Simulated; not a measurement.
# Geometry relaxation, with input and output: C3H2O (charge +1)

- system: C3H2O (2-cyclopropen-1-one), charge +1, multiplicity 2
- method: HF/STO-3G, UHF

The geometry was optimised with HF/STO-3G. Figures and captions count atoms from 1; the log counts them from 0 in places.

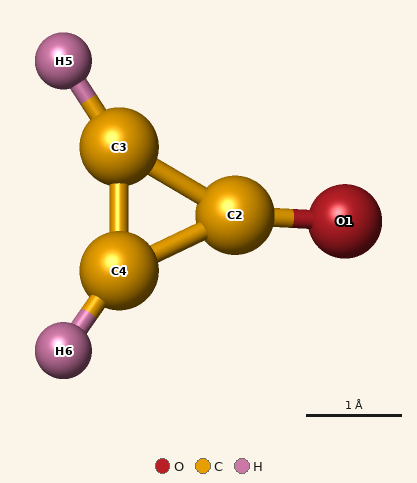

**Figure 1.** The starting structure (ball-and-stick view, seen at a tilt; atoms are numbered from 1 in the order of the input). Bond lengths as drawn: C–C 1.32 to 1.44 Å, C–H 1.08 Å and C–O 1.21 Å.

## Input
```yaml
basis:
  gaussian:
    orbitals: STO-3G
crystal:
  periodic: [false, false, false]
  atoms:
    - symbol: O
      position_ang: [-0.019631, -1.881147, 0.861132]
    - symbol: C
      position_ang: [-0.008117, -0.778296, 0.356290]
    - symbol: C
      position_ang: [0.582330, 0.246426, -0.465826]
    - symbol: C
      position_ang: [-0.574281, 0.523624, 0.113348]
    - symbol: H
      position_ang: [1.364141, 0.620125, -1.110617]
    - symbol: H
      position_ang: [-1.344433, 1.269269, 0.245693]
total_charge: 1
magnetization:
  spin_polarized: true
  initial_magnetization: 1
hamiltonian:
  xc: hf
relax: {}
```

Hardware: 1 thread of Arm Neoverse V1, 24 GiB of memory available, shared host.

Launch command:
```bash
dft run input.yaml --threads 1 --pin off --max-ram 3480MiB --events-out events.jsonl --progress --plain --runs-dir runs
```

## Log
```
The last accepted step is kept in runs//last_step.txt (removed where the run ends without a failure and the disk answers)
Functional definition: HF
  name "HF"
  exchange = exact_x
  correlation = 0
329 factors; integrals over basis functions are off by at most 1.4e-5 eV
mean field evaluation 1: about -5078.2007 eV, gradient 2.6e1 eV
mean field evaluation 2: about -5078.2266 eV, gradient 2.6e1 eV
mean field evaluation 4: about -5083.8019 eV, gradient 5.1e0 eV
mean field evaluation 8: about -5084.5935 eV, gradient 1.5e-1 eV
mean field evaluation 16: about -5084.0778 eV, gradient 1.6e0 eV
mean field evaluation 32: about -5083.1247 eV, gradient 1.8e-1 eV
mean field evaluation 64: about -5083.2353 eV, gradient 8.7e-1 eV
mean field -5084.58988126 eV, -186.8552316776 hartree, gradient 8.0e-5 eV, S^2 0.776296; 2 other end points of the search recorded, 0 dependent functions left out
the calculation of the forces begins
reference -5084.58988126 eV, -186.8552316776 hartree; 14, 13 occupied and 8, 9 virtual orbitals, 329 factors
relax step   1: F+E_penalty+E_count = -5084.58988126 eV  Δ(F+E_penalty+E_count) = +0.000e0 eV  max|allowed force component| = 8.301e0 eV/Å  Δτ_max = 0.0000 Å  (146 SCF iters, accepted)
these checks for a lower state are left out or cut short: starts, cluster_reference, orbital_swaps, neighbouring_geometries, increment
329 factors; integrals over basis functions are off by at most 1.3e-5 eV
mean field -5085.02715852 eV, -186.8713013205 hartree, gradient 2.0e-5 eV, S^2 0.766543; 0 other end points of the search recorded, 0 dependent functions left out
the calculation of the forces begins
reference -5085.02715852 eV, -186.8713013205 hartree; 14, 13 occupied and 8, 9 virtual orbitals, 329 factors
relax step   2: F+E_penalty+E_count = -5085.02715852 eV  Δ(F+E_penalty+E_count) = -4.373e-1 eV  max|allowed force component| = 3.508e0 eV/Å  Δτ_max = 0.0538 Å  (43 SCF iters, accepted)
these checks for a lower state are left out or cut short: starts, cluster_reference, orbital_swaps, neighbouring_geometries, increment
329 factors; integrals over basis functions are off by at most 1.6e-5 eV
mean field -5085.11594394 eV, -186.8745641246 hartree, gradient 1.3e-5 eV, S^2 0.760615; 0 other end points of the search recorded, 0 dependent functions left out
the calculation of the forces begins
reference -5085.11594394 eV, -186.8745641246 hartree; 14, 13 occupied and 8, 9 virtual orbitals, 329 factors
relax step   3: F+E_penalty+E_count = -5085.11594394 eV  Δ(F+E_penalty+E_count) = -8.879e-2 eV  max|allowed force component| = 7.187e-1 eV/Å  Δτ_max = 0.0595 Å  (44 SCF iters, accepted)
these checks for a lower state are left out or cut short: starts, cluster_reference, orbital_swaps, neighbouring_geometries, increment
329 factors; integrals over basis functions are off by at most 1.6e-5 eV
mean field -5085.12797282 eV, -186.8750061775 hartree, gradient 1.4e-5 eV, S^2 0.761254; 0 other end points of the search recorded, 0 dependent functions left out
the calculation of the forces begins
reference -5085.12797282 eV, -186.8750061775 hartree; 14, 13 occupied and 8, 9 virtual orbitals, 329 factors
relax step   4: F+E_penalty+E_count = -5085.12797282 eV  Δ(F+E_penalty+E_count) = -1.203e-2 eV  max|allowed force component| = 3.077e-1 eV/Å  Δτ_max = 0.0184 Å  (38 SCF iters, accepted)
these checks for a lower state are left out or cut short: starts, cluster_reference, orbital_swaps, neighbouring_geometries, increment
329 factors; integrals over basis functions are off by at most 1.6e-5 eV
mean field evaluation 96: about -5085.1067 eV, gradient 3.7e-4 eV
mean field -5085.12868900 eV, -186.8750324969 hartree, gradient 1.4e-5 eV, S^2 0.761225; 0 other end points of the search recorded, 0 dependent functions left out
the calculation of the forces begins
reference -5085.12868900 eV, -186.8750324969 hartree; 14, 13 occupied and 8, 9 virtual orbitals, 329 factors
relax step   5: F+E_penalty+E_count = -5085.12868900 eV  Δ(F+E_penalty+E_count) = -7.162e-4 eV  max|allowed force component| = 5.517e-2 eV/Å  Δτ_max = 0.0025 Å  (39 SCF iters, accepted)
these checks for a lower state are left out or cut short: starts, cluster_reference, orbital_swaps, neighbouring_geometries, increment
329 factors; integrals over basis functions are off by at most 1.6e-5 eV
mean field -5085.12872800 eV, -186.8750339299 hartree, gradient 1.4e-5 eV, S^2 0.761200; 0 other end points of the search recorded, 0 dependent functions left out
the calculation of the forces begins
reference -5085.12872800 eV, -186.8750339299 hartree; 14, 13 occupied and 8, 9 virtual orbitals, 329 factors
relax step   6: F+E_penalty+E_count = -5085.12872800 eV  Δ(F+E_penalty+E_count) = -3.899e-5 eV  max|allowed force component| = 2.281e-3 eV/Å  Δτ_max = 0.0011 Å  (40 SCF iters, accepted)
329 factors; integrals over basis functions are off by at most 1.6e-5 eV
mean field evaluation 128: about -5085.1287 eV, gradient 1.3e-5 eV
mean field evaluation 160: about -5072.5359 eV, gradient 1.9e1 eV
mean field evaluation 192: about -5085.1287 eV, gradient 1.4e-5 eV
```

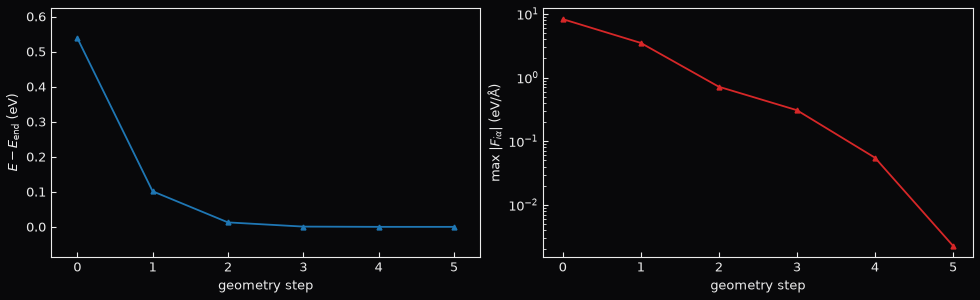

**Figure 2.** Progress of the relaxation, step by step (the first geometry is step 0 here and step 1 in the log).

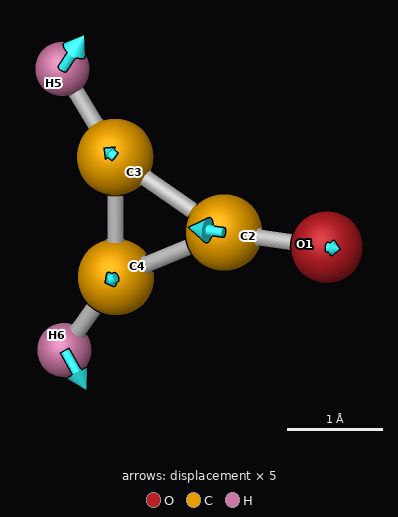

**Figure 3.** The starting structure with the displacements as teal arrows, magnified 5 times (ball-and-stick view, seen at a tilt). The two geometries are laid on each other by the best rigid fit. The energy falls by 0.539 eV in 5 geometry steps. Largest force component: 8.3 eV/Å at the start, 0.0023 eV/Å at the end. The largest moves after the best rigid fit, 0.10 Å, are those of H5 and H6. Largest moves by element: H 0.10 Å, C 0.09 Å, O 0.03 Å. Among the contacts that change: O1–C2 1.213 → 1.333 Å, C2–C3 1.440 → 1.396 Å, C3–C4 1.323 → 1.357 Å, C3–H5 1.080 → 1.095 Å. Among the angles that change: C4–C3–H5 145.3° → 150.9°, C2–C3–H5 152.1° → 148.2°, C3–C2–C4 54.7° → 58.1°. (Atoms are counted from 1 in the order of the input.)

```
mean field -5085.12872800 eV, -186.8750339299 hartree, gradient 1.4e-5 eV, S^2 0.761200; 4 other end points of the search recorded, 0 dependent functions left out
the calculation of the forces begins
reference -5085.12872800 eV, -186.8750339299 hartree; 14, 13 occupied and 8, 9 virtual orbitals, 329 factors
Total energy: -5085.12872800 eV, -186.8750339299 hartree
Atom 0 at    -0.019942    -1.911320     0.874952 Å, force     0.000000     0.000085    -0.000041 eV/Å
Atom 1 at    -0.007293    -0.699101     0.320032 Å, force    -0.000017    -0.001851     0.000851 eV/Å
Atom 2 at     0.597564     0.268388    -0.485031 Å, force    -0.001664     0.002281    -0.000019 eV/Å
Atom 3 at    -0.588993     0.552763     0.109138 Å, force     0.001701     0.001474    -0.001704 eV/Å
Atom 4 at     1.438755     0.552057    -1.125312 Å, force     0.000938    -0.001222    -0.000019 eV/Å
Atom 5 at    -1.420082     1.237213     0.306242 Å, force    -0.000958    -0.000767     0.000931 eV/Å
Dipole moment:     0.005567     0.533537    -0.244238 e Å
```

## Trajectory as extended XYZ (Å, eV, eV/Å), 6 frames, from step=1 to step=6
```
6
Properties=species:S:1:pos:R:3:forces:R:3 step=1 energy=-5084.58988
O    -0.0196   -1.8811    0.8611   -0.0692  -6.6336   3.0366
C    -0.0081   -0.7783    0.3563    0.0867   8.3010  -3.7999
C     0.5823    0.2464   -0.4658   -0.1629  -0.6950   0.4129
C    -0.5743    0.5236    0.1133    0.1476  -0.7694   0.2574
H     1.3641    0.6201   -1.1106    0.7674  -0.2857  -0.3383
H    -1.3444    1.2693    0.2457   -0.7695   0.0827   0.4313
6
Properties=species:S:1:pos:R:3:forces:R:3 step=2 energy=-5085.02716
O    -0.0199   -1.9096    0.8742   -0.0211  -2.0202   0.9248
C    -0.0077   -0.7415    0.3394    0.0366   3.5084  -1.6060
C     0.5884    0.2601   -0.4757    0.3826  -0.6049   0.0401
C    -0.5800    0.5402    0.1094   -0.3933  -0.4190   0.4286
H     1.4072    0.5905   -1.1234    0.0916  -0.2546   0.0592
H    -1.3879    1.2603    0.2762   -0.0964  -0.2096   0.1533
6
Properties=species:S:1:pos:R:3:forces:R:3 step=3 energy=-5085.11594
O    -0.0198   -1.8949    0.8674   -0.0051  -0.4860   0.2224
C    -0.0072   -0.6895    0.3156   -0.0075  -0.7187   0.3290
C     0.5993    0.2627   -0.4835    0.1465   0.5897  -0.3554
C    -0.5908    0.5479    0.1124   -0.1335   0.6568  -0.2152
H     1.4434    0.5432   -1.1241   -0.0691  -0.0044   0.0440
H    -1.4249    1.2306    0.3121    0.0687  -0.0374  -0.0249
6
Properties=species:S:1:pos:R:3:forces:R:3 step=4 energy=-5085.12797
O    -0.0199   -1.9117    0.8751   -0.0003  -0.0272   0.0125
C    -0.0073   -0.6999    0.3204    0.0020   0.1958  -0.0896
C     0.5992    0.2683   -0.4860   -0.3077  -0.0240   0.1982
C    -0.5907    0.5535    0.1098    0.3057  -0.1711  -0.1089
H     1.4398    0.5520   -1.1259    0.0295   0.0062  -0.0208
H    -1.4211    1.2377    0.3067   -0.0292   0.0203   0.0086
6
Properties=species:S:1:pos:R:3:forces:R:3 step=5 energy=-5085.12869
O    -0.0199   -1.9117    0.8751    0.0001   0.0057  -0.0026
C    -0.0073   -0.6995    0.3202   -0.0001  -0.0075   0.0034
C     0.5971    0.2684   -0.4848    0.0552  -0.0102  -0.0290
C    -0.5885    0.5526    0.1090   -0.0551   0.0162   0.0262
H     1.4379    0.5527   -1.1251    0.0047  -0.0032  -0.0014
H    -1.4192    1.2375    0.3056   -0.0047  -0.0009   0.0033
6
Properties=species:S:1:pos:R:3:forces:R:3 step=6 energy=-5085.12873
O    -0.0199   -1.9113    0.8750    0.0000   0.0001   0.0000
C    -0.0073   -0.6991    0.3200    0.0000  -0.0019   0.0009
C     0.5976    0.2684   -0.4850   -0.0017   0.0023   0.0000
C    -0.5890    0.5528    0.1091    0.0017   0.0015  -0.0017
H     1.4388    0.5521   -1.1253    0.0009  -0.0012   0.0000
H    -1.4201    1.2372    0.3062   -0.0010  -0.0008   0.0009
```

## Key numbers

| quantity | value |
| --- | --- |
| outcome | converged |
| total energy | −186.875034 hartree |
| basis functions | 22 |
| largest force | 0.003 eV/Å |
| ⟨S²⟩ | 0.761 |
| SCF solution under orbital rotations | stable |
| wall time | 2.6 s |
| peak memory | 0.085 GiB |
